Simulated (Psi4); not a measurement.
# BNH2F2 (SMILES NB(F)F): wB97M-V/6-31G(d) (spherical functions, sweep point 3)

What is the vertical singlet–triplet gap of BNH2F2 at wB97M-V/6-31G* (spherical functions, sweep point 3)? 

Program for the calculation: Psi4 1.11.

4 further runs of the same task are left out: 4 set aside as unsound or not needed.

### Step 1. The structure to begin with

BNH2F2: 6 atoms, total charge 0, spin state singlet. SMILES: `NB(F)F`. Geometry: relaxed at PBE0-D4/def2-TZVP.

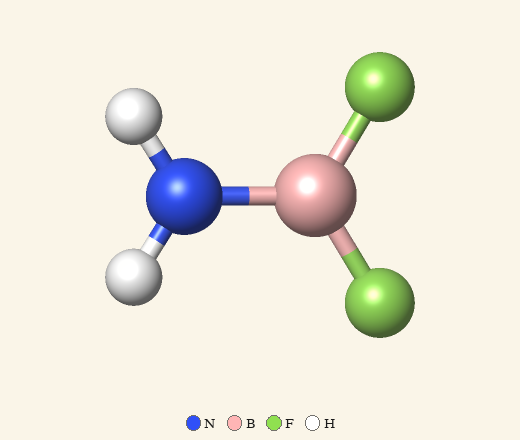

The structure, seen from a chosen angle (nitrogen blue, boron pink, fluorine green, hydrogen white).

### Step 2. The energy at wB97M-V/6-31G(d) (spherical functions, sweep point 3)

calc.inp

```
memory 1600 MB

molecule {
  0 1
  N     -0.39816529     1.29937568    -0.29630906
  B      0.36906351    -1.16161465     0.22903481
  F     -1.26120322    -2.88391104     1.05881355
  F      2.75843322    -1.87423037    -0.08069131
  H      0.80313360     2.62577445    -0.92350916
  H     -2.19170436     1.87347448    -0.07445521
  units bohr
  symmetry c1
}

set {
  basis 6-31G*
  reference rks
  puream true
  scf_type pk
  dft_radial_points 99
  dft_spherical_points 590
  d_convergence 0.0001
  e_convergence 0.0001
}

e = energy('wb97m-v')
print_variables()
```

The run is started by

```console
$ psi4 calc.inp calc.out -n 1
```

calc.out:

```text
[...]
  Running in c1 symmetry.
[...]
  Nuclear repulsion =  112.807430897281947
[...]
  Multiplicity = 1
[...]
  Nalpha       = 16
  Nbeta        = 16
[...]
    Number of basis functions: 60
[...]
   @RKS iter   1:  -280.41938222830777   -5.82792e-01   1.03699e-02 ADIIS/DIIS
[...]
   @RKS iter   5:  -280.56996795326489   -2.27529e-05   3.47423e-05 DIIS
[...]
    Orbital Energies [Eh]
    ---------------------
    Doubly Occupied:
       1A    -24.900526     2A    -24.900513     3A    -14.511948
       4A     -6.983714     5A     -1.337610     6A     -1.309665
       7A     -0.996840     8A     -0.670565     9A     -0.643939
      10A     -0.618469    11A     -0.582634    12A     -0.574394
      13A     -0.512757    14A     -0.507337    15A     -0.495687
      16A     -0.388564
[...]
  @RKS Final Energy:  -280.56996795326489
   => Energetics <=
    Nuclear Repulsion Energy =            112.8074308972819466
    One-Electron Energy =                -612.0097065257909890
    Two-Electron Energy =                 242.2816174859663647
    DFT Exchange-Correlation Energy =     -23.7815516270547391
    Empirical Dispersion Energy =           0.0000000000000000
    VV10 Nonlocal Energy =                  0.1322418163325058
    Total Energy =                       -280.5699679532648929
[...]
 Multipole Moments:
 ------------------------------------------------------------------------------------
     Multipole            Electronic (a.u.)      Nuclear  (a.u.)        Total (a.u.)
 ------------------------------------------------------------------------------------
 L = 1.  Multiply by 2.5417464519 to convert [e a0] to [Debye]
 Dipole X            :          1.1206422           -1.4206992           -0.3000571
 Dipole Y            :         -3.5948704            4.5574873            0.9626168
 Dipole Z            :          0.7673596           -0.9727998           -0.2054402
 Magnitude           :                                                    1.0290146
[...]
```

Wall time 82 s (1 thread of Intel Xeon Platinum 8259CL at 2.50GHz (Skylake/Cascade Lake), shared host); peak memory 0.91 GiB.

### Step 3. The triplet at the same level

bf2h2n.dat

```
memory 1600 MB

molecule {
  0 3
  N     -0.39816529     1.29937568    -0.29630906
  B      0.36906351    -1.16161465     0.22903481
  F     -1.26120322    -2.88391104     1.05881355
  F      2.75843322    -1.87423037    -0.08069131
  H      0.80313360     2.62577445    -0.92350916
  H     -2.19170436     1.87347448    -0.07445521
  units bohr
  symmetry c1
}

set globals {
  basis                6-31G*
  reference            uks
  puream               true
  scf_type             pk
  dft_radial_points    99
  dft_spherical_points 590
  d_convergence        0.0001
  e_convergence        0.0001
  maxiter              150
}

energy_value, wavefunction = energy("wb97m-v", return_wfn=True)
```

The run is started by

```console
$ psi4 -i bf2h2n.dat -o bf2h2n.out -n 1
```

bf2h2n.out:

```text
[...]
  Running in c1 symmetry.
[...]
  Nuclear repulsion =  112.807430897281947
[...]
  Multiplicity = 3
[...]
  Nalpha       = 17
  Nbeta        = 15
[...]
    Number of basis functions: 60
[...]
   @UKS iter   1:  -280.15806770998432   -3.21478e-01   7.80738e-03 ADIIS/DIIS
[...]
   @UKS iter   6:  -280.24842760992135   -3.91816e-05   3.93017e-05 DIIS
[...]
   @S^2 Observed:                2.004180466E+00
[...]
    Orbital Energies [Eh]
    ---------------------
    Alpha Occupied:
       1A    -24.838340     2A    -24.838330     3A    -14.663219
       4A     -6.877301     5A     -1.277861     6A     -1.251211
       7A     -1.125443     8A     -0.737447     9A     -0.716985
      10A     -0.587155    11A     -0.577172    12A     -0.546364
      13A     -0.501025    14A     -0.475614    15A     -0.468659
      16A     -0.442615    17A     -0.064102
    Alpha Virtual:
      18A      0.097494    19A      0.153077    20A      0.269867
      21A      0.333959    22A      0.434665    23A      0.514148
      24A      0.612192    25A      0.682277    26A      0.718273
[...]
  @UKS Final Energy:  -280.24842760992135
   => Energetics <=
    Nuclear Repulsion Energy =            112.8074308972819466
    One-Electron Energy =                -612.1460783815750801
    Two-Electron Energy =                 242.7444256750405600
    DFT Exchange-Correlation Energy =     -23.7860380268432863
    Empirical Dispersion Energy =           0.0000000000000000
    VV10 Nonlocal Energy =                  0.1318322261744863
    Total Energy =                       -280.2484276099213503
[...]
 Multipole Moments:
 ------------------------------------------------------------------------------------
     Multipole            Electronic (a.u.)      Nuclear  (a.u.)        Total (a.u.)
 ------------------------------------------------------------------------------------
 L = 1.  Multiply by 2.5417464519 to convert [e a0] to [Debye]
 Dipole X            :          0.6437381           -1.4206992           -0.7769611
 Dipole Y            :         -2.0645388            4.5574873            2.4929484
 Dipole Z            :          0.4413408           -0.9727998           -0.5314590
 Magnitude           :                                                    2.6647531
[...]
```

Wall time 93 s (1 thread of Intel Xeon Platinum 8259CL at 2.50GHz (Skylake/Cascade Lake), shared host); peak memory 0.91 GiB.

### Step 4. Results

At wB97M-V/6-31G* (spherical functions, sweep point 3):

| quantity | value |
| --- | --- |
| singlet: total energy | -280.56997 Eh |
| singlet: dipole moment | 2.62 D |
| singlet: HOMO energy | -10.57 eV |
| singlet: LUMO energy | 4.45 eV |
| singlet: HOMO–LUMO gap | 15.03 eV |
| triplet: total energy | -280.24843 Eh |
| triplet: dipole moment | 6.77 D |
| triplet: HOMO energy (highest over α and β) | -1.74 eV |
| triplet: ⟨S²⟩ | 2.004 |
| vertical energy of the triplet above the singlet | 8.750 eV |

What this shows: At this shape the triplet lies 8.75 eV (844 kJ/mol) above the singlet.
